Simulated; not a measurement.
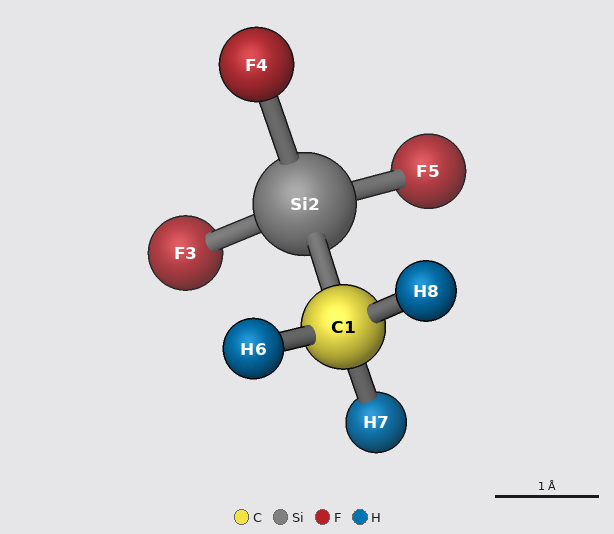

Figure made from data computed with an electronic-structure code.

Orthographic view with a scale bar. Geometry: moved along internal coordinates away from the minimum.

Give an XYZ file in the frame of the picture: x to the right, y up, z towards the viewer, origin at the mean of the atomic positions.

```xyz
8
CH3F3Si
C    0.21  -0.65   0.65
Si  -0.17   0.55  -0.55
F   -1.33   0.07  -1.51
F   -0.64   1.90   0.10
F    1.04   0.87  -1.43
H   -0.67  -0.86   1.27
H    0.53  -1.58   0.17
H    1.01  -0.30   1.30
```

The PBE-D4/def2-TZVPP run behind this (8 atoms in its input) took 2.1 s of wall time on 4 threads (processor not recorded). The program was a development build.
